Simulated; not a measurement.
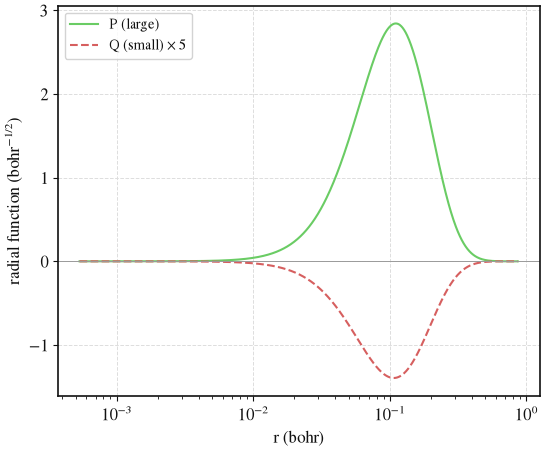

System: the Pu⁶⁴⁺ ion, configuration [Ar] 3d10 4s2. Level of theory: Dirac Kohn-Sham, PBEsol, spin-unpolarised, spherical densities, finite nucleus. Computed with the in-house radial solver.

The plot shows the large and small radial components of the 3d5/2 spinor.

> Describe it and give its main numbers.

The spinor has κ = −3: the large component has l = 2 and 0 radial nodes, the small one has l = 3. The small component carries 0.94 % of the norm; ⟨r⟩ = 0.132 bohr and the eigenvalue is −7527 eV.

The run behind this took 0.11 s of wall time on one thread (processor not recorded).
